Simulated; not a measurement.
**Run report: BNH$_{2}$BrCl, molecular dynamics (part 1 of 4)**

The run: molecular dynamics of BNH$_{2}$BrCl. Method and program: RKS PBE/def2-SVP.

It belongs to a series of runs on one base structure; here: dynamics from the highest image of the converged band. Figures and captions count atoms from 1; the log counts them from 0 in places.

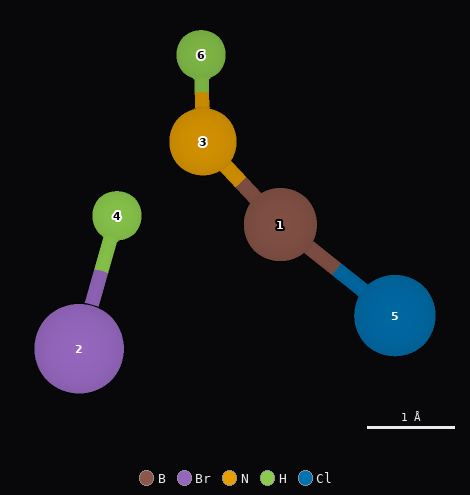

Figure 1. The starting structure (ball-and-stick view, seen at a tilt; atoms are numbered from 1 in the order of the input). Bond lengths as drawn: Br–H 1.65 Å, B–Cl 1.69 Å, B–N 1.31 Å and H–N 1.02 Å.

**The input**
```yaml
crystal:
  periodic: [false, false, false]
  atoms:
    - { symbol: B, position_ang: [-0.595976, 0.287032, -0.469868] }
    - { symbol: Br, position_ang: [1.920788, 0.979143, 0.749193] }
    - { symbol: "N", position_ang: [-0.292488, -0.8182, 0.154757] }
    - { symbol: H, position_ang: [0.890002, -0.301964, 0.650763] }
    - { symbol: Cl, position_ang: [-1.204871, 1.591077, -1.356056] }
    - { symbol: H, position_ang: [-0.717455, -1.737189, 0.27121] }
basis:
  gaussian: { orbitals: def2-SVP }
hamiltonian:
  xc: pbe
md:
  timestep: 0.5
  n_steps: 200
  ensemble: nve
  temperature: 300.0
  initial_velocities: maxwell_boltzmann
  seed: 6284
```

Launched with:
```bash
dft run input.yaml --threads 2 --pin off --max-ram 3072MiB --backend cpu --events-out ev --progress --plain --runs-dir out
```

**The program's output**
```
Engine: dft, x86_64-unknown-linux-gnu
Functional definition: PBE
  parameter kappa = 0.804
  parameter beta = 0.06672455060314922
  exchange = pbe_x(kappa = kappa, mu = beta*pi^2/3)
  correlation = pbe_c(beta = beta)
982 factors; their error is unknown
mean field evaluation 1: about -84727.6879 eV, gradient 6.3e1 eV
mean field evaluation 2: about -84676.6551 eV, gradient 1.4e2 eV
mean field evaluation 4: about -84735.7598 eV, gradient 1.3e1 eV
mean field evaluation 8: about -84736.2336 eV, gradient 1.1e-1 eV
mean field evaluation 16: about -84736.1522 eV, gradient 5.8e-4 eV
mean field -84736.15222464 eV, -3113.9961580287 hartree, gradient 5.2e-5 eV, S^2 0.000000; 0 other end points of the search recorded, 0 dependent functions left out
the calculation of the forces begins
reference -84736.15225482 eV, -3113.9961591376 hartree; 33, 33 occupied and 55, 55 virtual orbitals, 982 factors
md step     0: t =     0.00 fs  T =   300.0 K  F+E_penalty+E_count = -84736.15222464 eV  E_kin = 0.155112 eV  conserved = -84735.99711264 eV  (30 SCF iters)
these checks for a lower state are left out or cut short: starts, cluster_reference, orbital_swaps, neighbouring_geometries, increment
982 factors; their error is unknown
mean field -84736.15099962 eV, -3113.9961130099 hartree, gradient 2.5e-5 eV, S^2 0.000000; 0 other end points of the search recorded, 0 dependent functions left out
the calculation of the forces begins
reference -84736.15102972 eV, -3113.9961141162 hartree; 33, 33 occupied and 55, 55 virtual orbitals, 982 factors
md step     1: t =     0.50 fs  T =   297.7 K  F+E_penalty+E_count = -84736.15099962 eV  E_kin = 0.153933 eV  conserved = -84735.99706650 eV  (30 SCF iters)
[... from here on the SCF iterations and repeated set-up lines of each step are left out, up to the last step ...]
md step     2: t =     1.00 fs  T =   291.8 K  F+E_penalty+E_count = -84736.14787684 eV  E_kin = 0.150890 eV  conserved = -84735.99698668 eV  (30 SCF iters)
md step     3: t =     1.50 fs  T =   284.5 K  F+E_penalty+E_count = -84736.14400997 eV  E_kin = 0.147100 eV  conserved = -84735.99690968 eV  (31 SCF iters)
md step     4: t =     2.00 fs  T =   277.8 K  F+E_penalty+E_count = -84736.14053145 eV  E_kin = 0.143660 eV  conserved = -84735.99687190 eV  (31 SCF iters)
md step     5: t =     2.50 fs  T =   272.9 K  F+E_penalty+E_count = -84736.13800737 eV  E_kin = 0.141119 eV  conserved = -84735.99688872 eV  (30 SCF iters)
md step     6: t =     3.00 fs  T =   269.3 K  F+E_penalty+E_count = -84736.13620820 eV  E_kin = 0.139264 eV  conserved = -84735.99694469 eV  (30 SCF iters)
md step     7: t =     3.50 fs  T =   265.6 K  F+E_penalty+E_count = -84736.13433624 eV  E_kin = 0.137332 eV  conserved = -84735.99700430 eV  (30 SCF iters)
md step     8: t =     4.00 fs  T =   260.2 K  F+E_penalty+E_count = -84736.13155449 eV  E_kin = 0.134520 eV  conserved = -84735.99703411 eV  (30 SCF iters)
md step     9: t =     4.50 fs  T =   252.3 K  F+E_penalty+E_count = -84736.12748976 eV  E_kin = 0.130470 eV  conserved = -84735.99701946 eV  (30 SCF iters)
md step    10: t =     5.00 fs  T =   242.7 K  F+E_penalty+E_count = -84736.12244800 eV  E_kin = 0.125479 eV  conserved = -84735.99696945 eV  (30 SCF iters)
md step    11: t =     5.50 fs  T =   232.8 K  F+E_penalty+E_count = -84736.11727619 eV  E_kin = 0.120369 eV  conserved = -84735.99690742 eV  (30 SCF iters)
md step    12: t =     6.00 fs  T =   224.6 K  F+E_penalty+E_count = -84736.11299474 eV  E_kin = 0.116134 eV  conserved = -84735.99686036 eV  (30 SCF iters)
md step    13: t =     6.50 fs  T =   219.6 K  F+E_penalty+E_count = -84736.11037855 eV  E_kin = 0.113531 eV  conserved = -84735.99684729 eV  (30 SCF iters)
md step    14: t =     7.00 fs  T =   218.1 K  F+E_penalty+E_count = -84736.10964931 eV  E_kin = 0.112774 eV  conserved = -84735.99687508 eV  (30 SCF iters)
md step    15: t =     7.50 fs  T =   219.4 K  F+E_penalty+E_count = -84736.11036581 eV  E_kin = 0.113429 eV  conserved = -84735.99693636 eV  (30 SCF iters)
md step    16: t =     8.00 fs  T =   221.5 K  F+E_penalty+E_count = -84736.11154255 eV  E_kin = 0.114531 eV  conserved = -84735.99701129 eV  (30 SCF iters)
md step    17: t =     8.50 fs  T =   222.2 K  F+E_penalty+E_count = -84736.11196976 eV  E_kin = 0.114897 eV  conserved = -84735.99707238 eV  (30 SCF iters)
md step    18: t =     9.00 fs  T =   219.6 K  F+E_penalty+E_count = -84736.11065119 eV  E_kin = 0.113558 eV  conserved = -84735.99709331 eV  (30 SCF iters)
md step    19: t =     9.50 fs  T =   213.0 K  F+E_penalty+E_count = -84736.10721551 eV  E_kin = 0.110154 eV  conserved = -84735.99706141 eV  (28 SCF iters)
md step    20: t =    10.00 fs  T =   203.3 K  F+E_penalty+E_count = -84736.10211560 eV  E_kin = 0.105130 eV  conserved = -84735.99698593 eV  (31 SCF iters)
md step    21: t =    10.50 fs  T =   192.6 K  F+E_penalty+E_count = -84736.09647849 eV  E_kin = 0.099579 eV  conserved = -84735.99689908 eV  (30 SCF iters)
md step    22: t =    11.00 fs  T =   183.3 K  F+E_penalty+E_count = -84736.09161302 eV  E_kin = 0.094772 eV  conserved = -84735.99684106 eV  (30 SCF iters)
md step    23: t =    11.50 fs  T =   177.1 K  F+E_penalty+E_count = -84736.08839983 eV  E_kin = 0.091562 eV  conserved = -84735.99683763 eV  (30 SCF iters)
md step    24: t =    12.00 fs  T =   174.1 K  F+E_penalty+E_count = -84736.08690028 eV  E_kin = 0.090016 eV  conserved = -84735.99688470 eV  (29 SCF iters)
md step    25: t =    12.50 fs  T =   173.0 K  F+E_penalty+E_count = -84736.08641341 eV  E_kin = 0.089461 eV  conserved = -84735.99695193 eV  (30 SCF iters)
md step    26: t =    13.00 fs  T =   172.0 K  F+E_penalty+E_count = -84736.08592867 eV  E_kin = 0.088926 eV  conserved = -84735.99700237 eV  (30 SCF iters)
md step    27: t =    13.50 fs  T =   169.6 K  F+E_penalty+E_count = -84736.08468631 eV  E_kin = 0.087674 eV  conserved = -84735.99701268 eV  (30 SCF iters)
md step    28: t =    14.00 fs  T =   165.5 K  F+E_penalty+E_count = -84736.08253811 eV  E_kin = 0.085556 eV  conserved = -84735.99698248 eV  (29 SCF iters)
md step    29: t =    14.50 fs  T =   160.6 K  F+E_penalty+E_count = -84736.07996473 eV  E_kin = 0.083036 eV  conserved = -84735.99692884 eV  (29 SCF iters)
md step    30: t =    15.00 fs  T =   156.5 K  F+E_penalty+E_count = -84736.07781016 eV  E_kin = 0.080933 eV  conserved = -84735.99687712 eV  (30 SCF iters)
md step    31: t =    15.50 fs  T =   154.8 K  F+E_penalty+E_count = -84736.07688913 eV  E_kin = 0.080040 eV  conserved = -84735.99684956 eV  (30 SCF iters)
md step    32: t =    16.00 fs  T =   156.2 K  F+E_penalty+E_count = -84736.07763520 eV  E_kin = 0.080776 eV  conserved = -84735.99685872 eV  (30 SCF iters)
md step    33: t =    16.50 fs  T =   160.5 K  F+E_penalty+E_count = -84736.07990112 eV  E_kin = 0.082997 eV  conserved = -84735.99690424 eV  (30 SCF iters)
md step    34: t =    17.00 fs  T =   166.3 K  F+E_penalty+E_count = -84736.08296711 eV  E_kin = 0.085995 eV  conserved = -84735.99697245 eV  (30 SCF iters)
md step    35: t =    17.50 fs  T =   171.6 K  F+E_penalty+E_count = -84736.08576291 eV  E_kin = 0.088724 eV  conserved = -84735.99703903 eV  (30 SCF iters)
md step    36: t =    18.00 fs  T =   174.4 K  F+E_penalty+E_count = -84736.08725623 eV  E_kin = 0.090180 eV  conserved = -84735.99707577 eV  (30 SCF iters)
md step    37: t =    18.50 fs  T =   173.7 K  F+E_penalty+E_count = -84736.08689429 eV  E_kin = 0.089833 eV  conserved = -84735.99706178 eV  (30 SCF iters)
md step    38: t =    19.00 fs  T =   170.1 K  F+E_penalty+E_count = -84736.08491981 eV  E_kin = 0.087924 eV  conserved = -84735.99699595 eV  (28 SCF iters)
md step    39: t =    19.50 fs  T =   165.3 K  F+E_penalty+E_count = -84736.08237291 eV  E_kin = 0.085469 eV  conserved = -84735.99690350 eV  (29 SCF iters)
md step    40: t =    20.00 fs  T =   162.2 K  F+E_penalty+E_count = -84736.08069522 eV  E_kin = 0.083869 eV  conserved = -84735.99682669 eV  (29 SCF iters)
md step    41: t =    20.50 fs  T =   163.0 K  F+E_penalty+E_count = -84736.08107826 eV  E_kin = 0.084276 eV  conserved = -84735.99680271 eV  (30 SCF iters)
md step    42: t =    21.00 fs  T =   168.4 K  F+E_penalty+E_count = -84736.08389844 eV  E_kin = 0.087058 eV  conserved = -84735.99684065 eV  (29 SCF iters)
md step    43: t =    21.50 fs  T =   177.3 K  F+E_penalty+E_count = -84736.08857982 eV  E_kin = 0.091664 eV  conserved = -84735.99691586 eV  (30 SCF iters)
md step    44: t =    22.00 fs  T =   187.6 K  F+E_penalty+E_count = -84736.09396598 eV  E_kin = 0.096979 eV  conserved = -84735.99698675 eV  (30 SCF iters)
md step    45: t =    22.50 fs  T =   197.2 K  F+E_penalty+E_count = -84736.09895504 eV  E_kin = 0.101935 eV  conserved = -84735.99701997 eV  (30 SCF iters)
md step    46: t =    23.00 fs  T =   205.0 K  F+E_penalty+E_count = -84736.10301991 eV  E_kin = 0.106014 eV  conserved = -84735.99700561 eV  (30 SCF iters)
md step    47: t =    23.50 fs  T =   211.6 K  F+E_penalty+E_count = -84736.10636893 eV  E_kin = 0.109411 eV  conserved = -84735.99695802 eV  (29 SCF iters)
md step    48: t =    24.00 fs  T =   218.2 K  F+E_penalty+E_count = -84736.10973678 eV  E_kin = 0.112833 eV  conserved = -84735.99690381 eV  (30 SCF iters)
md step    49: t =    24.50 fs  T =   226.5 K  F+E_penalty+E_count = -84736.11397431 eV  E_kin = 0.117106 eV  conserved = -84735.99686877 eV  (30 SCF iters)
md step    50: t =    25.00 fs  T =   237.5 K  F+E_penalty+E_count = -84736.11964049 eV  E_kin = 0.122772 eV  conserved = -84735.99686872 eV  (30 SCF iters)
md step    51: t =    25.50 fs  T =   251.1 K  F+E_penalty+E_count = -84736.12674786 eV  E_kin = 0.129843 eV  conserved = -84735.99690509 eV  (29 SCF iters)
md step    52: t =    26.00 fs  T =   266.5 K  F+E_penalty+E_count = -84736.13473650 eV  E_kin = 0.137772 eV  conserved = -84735.99696484 eV  (30 SCF iters)
md step    53: t =    26.50 fs  T =   281.7 K  F+E_penalty+E_count = -84736.14268078 eV  E_kin = 0.145657 eV  conserved = -84735.99702412 eV  (29 SCF iters)
md step    54: t =    27.00 fs  T =   295.2 K  F+E_penalty+E_count = -84736.14966939 eV  E_kin = 0.152615 eV  conserved = -84735.99705472 eV  (30 SCF iters)
md step    55: t =    27.50 fs  T =   306.0 K  F+E_penalty+E_count = -84736.15523862 eV  E_kin = 0.158201 eV  conserved = -84735.99703723 eV  (30 SCF iters)
md step    56: t =    28.00 fs  T =   314.7 K  F+E_penalty+E_count = -84736.15967085 eV  E_kin = 0.162699 eV  conserved = -84735.99697198 eV  (30 SCF iters)
md step    57: t =    28.50 fs  T =   323.2 K  F+E_penalty+E_count = -84736.16397852 eV  E_kin = 0.167094 eV  conserved = -84735.99688494 eV  (28 SCF iters)
md step    58: t =    29.00 fs  T =   334.0 K  F+E_penalty+E_count = -84736.16949751 eV  E_kin = 0.172679 eV  conserved = -84735.99681872 eV  (30 SCF iters)
md step    59: t =    29.50 fs  T =   349.0 K  F+E_penalty+E_count = -84736.17723655 eV  E_kin = 0.180427 eV  conserved = -84735.99680984 eV  (30 SCF iters)
md step    60: t =    30.00 fs  T =   368.4 K  F+E_penalty+E_count = -84736.18732773 eV  E_kin = 0.190462 eV  conserved = -84735.99686576 eV  (30 SCF iters)
md step    61: t =    30.50 fs  T =   390.6 K  F+E_penalty+E_count = -84736.19891713 eV  E_kin = 0.201958 eV  conserved = -84735.99695950 eV  (30 SCF iters)
md step    62: t =    31.00 fs  T =   413.0 K  F+E_penalty+E_count = -84736.21057478 eV  E_kin = 0.213529 eV  conserved = -84735.99704625 eV  (30 SCF iters)
md step    63: t =    31.50 fs  T =   433.0 K  F+E_penalty+E_count = -84736.22097694 eV  E_kin = 0.223887 eV  conserved = -84735.99708967 eV  (30 SCF iters)
md step    64: t =    32.00 fs  T =   449.5 K  F+E_penalty+E_count = -84736.22947327 eV  E_kin = 0.232397 eV  conserved = -84735.99707661 eV  (30 SCF iters)
md step    65: t =    32.50 fs  T =   462.8 K  F+E_penalty+E_count = -84736.23628645 eV  E_kin = 0.239266 eV  conserved = -84735.99702053 eV  (30 SCF iters)
md step    66: t =    33.00 fs  T =   474.6 K  F+E_penalty+E_count = -84736.24231468 eV  E_kin = 0.245366 eV  conserved = -84735.99694914 eV  (29 SCF iters)
md step    67: t =    33.50 fs  T =   487.0 K  F+E_penalty+E_count = -84736.24870039 eV  E_kin = 0.251809 eV  conserved = -84735.99689161 eV  (30 SCF iters)
md step    68: t =    34.00 fs  T =   501.9 K  F+E_penalty+E_count = -84736.25636608 eV  E_kin = 0.259497 eV  conserved = -84735.99686885 eV  (30 SCF iters)
md step    69: t =    34.50 fs  T =   519.9 K  F+E_penalty+E_count = -84736.26567837 eV  E_kin = 0.268791 eV  conserved = -84735.99688777 eV  (30 SCF iters)
md step    70: t =    35.00 fs  T =   540.4 K  F+E_penalty+E_count = -84736.27633353 eV  E_kin = 0.279394 eV  conserved = -84735.99693993 eV  (30 SCF iters)
md step    71: t =    35.50 fs  T =   561.8 K  F+E_penalty+E_count = -84736.28749216 eV  E_kin = 0.290489 eV  conserved = -84735.99700332 eV  (29 SCF iters)
md step    72: t =    36.00 fs  T =   582.3 K  F+E_penalty+E_count = -84736.29813026 eV  E_kin = 0.301082 eV  conserved = -84735.99704860 eV  (29 SCF iters)
md step    73: t =    36.50 fs  T =   600.4 K  F+E_penalty+E_count = -84736.30749951 eV  E_kin = 0.310449 eV  conserved = -84735.99705092 eV  (30 SCF iters)
md step    74: t =    37.00 fs  T =   616.0 K  F+E_penalty+E_count = -84736.31551119 eV  E_kin = 0.318507 eV  conserved = -84735.99700421 eV  (29 SCF iters)
md step    75: t =    37.50 fs  T =   630.3 K  F+E_penalty+E_count = -84736.32282690 eV  E_kin = 0.325898 eV  conserved = -84735.99692919 eV  (28 SCF iters)
md step    76: t =    38.00 fs  T =   645.3 K  F+E_penalty+E_count = -84736.33053562 eV  E_kin = 0.333667 eV  conserved = -84735.99686834 eV  (28 SCF iters)
md step    77: t =    38.50 fs  T =   662.7 K  F+E_penalty+E_count = -84736.33951898 eV  E_kin = 0.342658 eV  conserved = -84735.99686141 eV  (28 SCF iters)
md step    78: t =    39.00 fs  T =   682.6 K  F+E_penalty+E_count = -84736.34986037 eV  E_kin = 0.352940 eV  conserved = -84735.99692031 eV  (30 SCF iters)
md step    79: t =    39.50 fs  T =   703.4 K  F+E_penalty+E_count = -84736.36068031 eV  E_kin = 0.363662 eV  conserved = -84735.99701856 eV  (29 SCF iters)
md step    80: t =    40.00 fs  T =   722.2 K  F+E_penalty+E_count = -84736.37053256 eV  E_kin = 0.373424 eV  conserved = -84735.99710869 eV  (30 SCF iters)
md step    81: t =    40.50 fs  T =   736.8 K  F+E_penalty+E_count = -84736.37811593 eV  E_kin = 0.380966 eV  conserved = -84735.99715033 eV  (29 SCF iters)
md step    82: t =    41.00 fs  T =   746.1 K  F+E_penalty+E_count = -84736.38288355 eV  E_kin = 0.385754 eV  conserved = -84735.99712979 eV  (30 SCF iters)
md step    83: t =    41.50 fs  T =   750.8 K  F+E_penalty+E_count = -84736.38525034 eV  E_kin = 0.388189 eV  conserved = -84735.99706160 eV  (30 SCF iters)
md step    84: t =    42.00 fs  T =   753.1 K  F+E_penalty+E_count = -84736.38636618 eV  E_kin = 0.389389 eV  conserved = -84735.99697686 eV  (29 SCF iters)
md step    85: t =    42.50 fs  T =   755.7 K  F+E_penalty+E_count = -84736.38762593 eV  E_kin = 0.390717 eV  conserved = -84735.99690853 eV  (28 SCF iters)
md step    86: t =    43.00 fs  T =   760.6 K  F+E_penalty+E_count = -84736.39014419 eV  E_kin = 0.393264 eV  conserved = -84735.99688026 eV  (28 SCF iters)
md step    87: t =    43.50 fs  T =   768.8 K  F+E_penalty+E_count = -84736.39437591 eV  E_kin = 0.397476 eV  conserved = -84735.99690022 eV  (28 SCF iters)
md step    88: t =    44.00 fs  T =   779.5 K  F+E_penalty+E_count = -84736.39998632 eV  E_kin = 0.403027 eV  conserved = -84735.99695933 eV  (29 SCF iters)
md step    89: t =    44.50 fs  T =   791.0 K  F+E_penalty+E_count = -84736.40599949 eV  E_kin = 0.408966 eV  conserved = -84735.99703318 eV  (29 SCF iters)
md step    90: t =    45.00 fs  T =   800.9 K  F+E_penalty+E_count = -84736.41118566 eV  E_kin = 0.414095 eV  conserved = -84735.99709054 eV  (29 SCF iters)
md step    91: t =    45.50 fs  T =   807.4 K  F+E_penalty+E_count = -84736.41455975 eV  E_kin = 0.417455 eV  conserved = -84735.99710513 eV  (30 SCF iters)
md step    92: t =    46.00 fs  T =   809.8 K  F+E_penalty+E_count = -84736.41579355 eV  E_kin = 0.418723 eV  conserved = -84735.99707040 eV  (29 SCF iters)
md step    93: t =    46.50 fs  T =   809.1 K  F+E_penalty+E_count = -84736.41532228 eV  E_kin = 0.418316 eV  conserved = -84735.99700611 eV  (30 SCF iters)
md step    94: t =    47.00 fs  T =   806.7 K  F+E_penalty+E_count = -84736.41404507 eV  E_kin = 0.417094 eV  conserved = -84735.99695138 eV  (30 SCF iters)
md step    95: t =    47.50 fs  T =   804.2 K  F+E_penalty+E_count = -84736.41274602 eV  E_kin = 0.415805 eV  conserved = -84735.99694076 eV  (29 SCF iters)
md step    96: t =    48.00 fs  T =   801.9 K  F+E_penalty+E_count = -84736.41158264 eV  E_kin = 0.414601 eV  conserved = -84735.99698141 eV  (28 SCF iters)
md step    97: t =    48.50 fs  T =   798.6 K  F+E_penalty+E_count = -84736.40997990 eV  E_kin = 0.412932 eV  conserved = -84735.99704795 eV  (29 SCF iters)
md step    98: t =    49.00 fs  T =   792.8 K  F+E_penalty+E_count = -84736.40700413 eV  E_kin = 0.409904 eV  conserved = -84735.99709973 eV  (28 SCF iters)
md step    99: t =    49.50 fs  T =   783.0 K  F+E_penalty+E_count = -84736.40196606 eV  E_kin = 0.404860 eV  conserved = -84735.99710595 eV  (28 SCF iters)
md step   100: t =    50.00 fs  T =   769.4 K  F+E_penalty+E_count = -84736.39488128 eV  E_kin = 0.397820 eV  conserved = -84735.99706080 eV  (29 SCF iters)
md step   101: t =    50.50 fs  T =   753.5 K  F+E_penalty+E_count = -84736.38655409 eV  E_kin = 0.389572 eV  conserved = -84735.99698227 eV  (29 SCF iters)
md step   102: t =    51.00 fs  T =   737.6 K  F+E_penalty+E_count = -84736.37829306 eV  E_kin = 0.381392 eV  conserved = -84735.99690127 eV  (29 SCF iters)
md step   103: t =    51.50 fs  T =   724.5 K  F+E_penalty+E_count = -84736.37142838 eV  E_kin = 0.374581 eV  conserved = -84735.99684727 eV  (30 SCF iters)
md step   104: t =    52.00 fs  T =   715.6 K  F+E_penalty+E_count = -84736.36684092 eV  E_kin = 0.370002 eV  conserved = -84735.99683940 eV  (29 SCF iters)
md step   105: t =    52.50 fs  T =   711.3 K  F+E_penalty+E_count = -84736.36465665 eV  E_kin = 0.367775 eV  conserved = -84735.99688147 eV  (29 SCF iters)
md step   106: t =    53.00 fs  T =   710.3 K  F+E_penalty+E_count = -84736.36419063 eV  E_kin = 0.367230 eV  conserved = -84735.99696016 eV  (30 SCF iters)
md step   107: t =    53.50 fs  T =   710.0 K  F+E_penalty+E_count = -84736.36416160 eV  E_kin = 0.367113 eV  conserved = -84735.99704860 eV  (30 SCF iters)
```

The PBE/def2-SVP dynamics run behind this (6 atoms in its input) took 5.3 min of wall time on 2 threads of Intel Xeon Platinum 8259CL (Skylake/Cascade Lake), with a peak memory of 0.16 GiB. The host was shared, so the time is rough. The program was a development build.
